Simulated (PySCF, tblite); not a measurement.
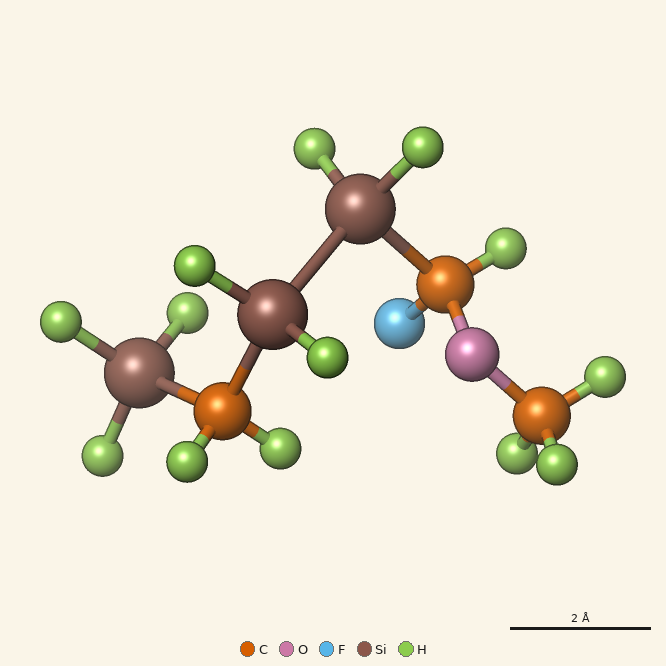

Every bond is drawn as one stick, whatever its order.

Computed geometry: GFN2-xTB optimisation. A GFN2-xTB frequency run at this geometry shows a minimum.

Describe the molecule.

The molecule is C₃H₁₃FOSi₃. SMILES: `CO[C@@H](F)[SiH2][SiH2]C[SiH3]`. It has no ring. Among its groups: ether, C–F bond, Si–H bond. The point group is C1. Coordination: 3 C tetrahedral; 1 O bent; 3 Si tetrahedral.

The parts below concern this one geometry. Atoms keep their numbers from picture to picture.

Electronic properties

A GFN2-xTB frequency run at this geometry shows a minimum. Level of theory: PBE0/pcSseg-1, gas phase (PySCF 2.14.0).

Estimate the dipole moment.

1.97 D.

Give the HOMO energy (Kohn–Sham orbital) at this level.

−8.10 eV.

What is the HOMO–LUMO gap?

8.00 eV.

NMR shielding

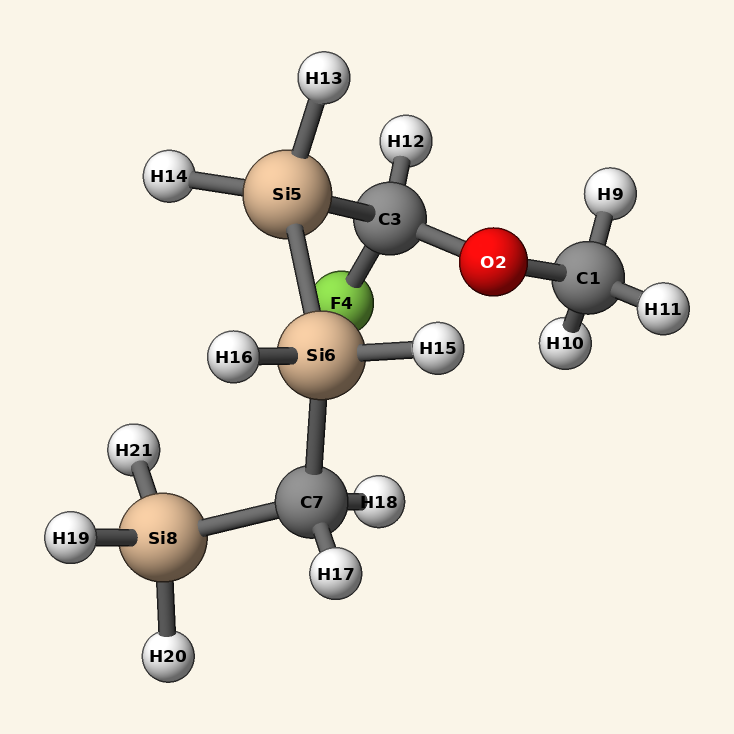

A GFN2-xTB frequency run at this geometry shows a minimum. Properties computed with GIAO PBE0/pcSseg-1 NMR shielding, non-relativistic, gas phase (PySCF 2.14.0). Principal shieldings σ11 ≤ σ22 ≤ σ33, span Ω = σ33 − σ11, skew κ = 3(σiso − σ22)/Ω.

Give the shielding tensors of the O atoms.

```tsv
atom	σ11	σ22	σ33	σiso	Ω	κ
O2	184.6	271.8	287.8	248.1	103.2	−0.69
```

Shieldings and span in ppm.

Bond orders

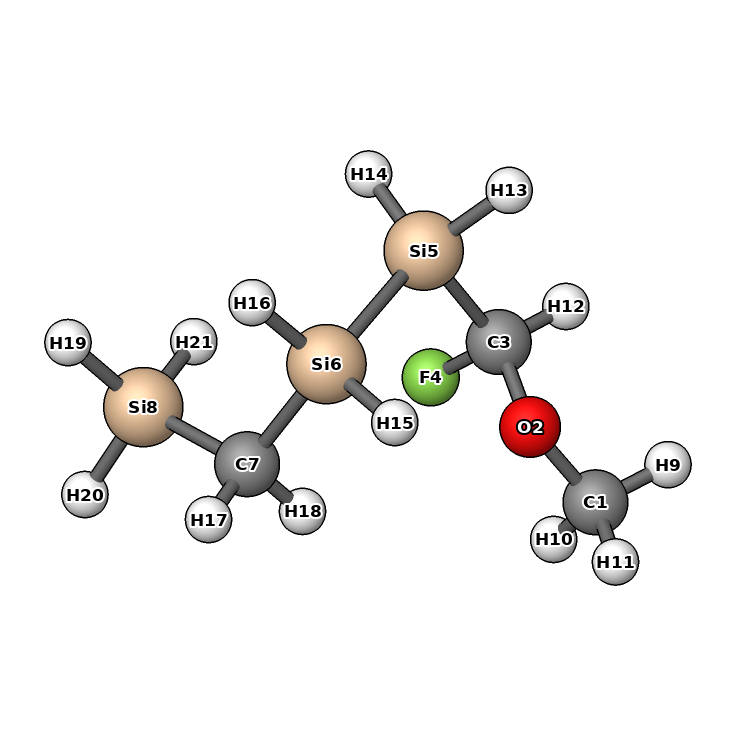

The thickness of each stick grows with its Mayer bond order. A GFN2-xTB frequency run at this geometry shows a minimum. Method: PBE0/pcSseg-1 (PySCF 2.14.0).

List the Mayer bond orders of C1–O2, O2–C3, C3–F4, C3–Si5, Si5–Si6, Si6–C7, C7–Si8 (bonds between heavy atoms, one of each equivalent set).

```csv
bond,Mayer order,length (Å)
C1–O2,0.89,1.415
O2–C3,0.98,1.377
C3–F4,0.84,1.399
C3–Si5,0.81,1.928
Si5–Si6,0.92,2.314
Si6–C7,0.92,1.904
C7–Si8,0.92,1.902
```

The geometry is semi-empirical. Around Si such bond lengths and angles can be off by a tenth of an ångström or more and by several degrees, and values that hang on the shape move with them.

Wall times with 21 atoms in the input: PBE0/pcSseg-1 NMR shielding in PySCF, 95 s, on one thread of Arm Neoverse N1. The hosts were shared, so the times are rough.
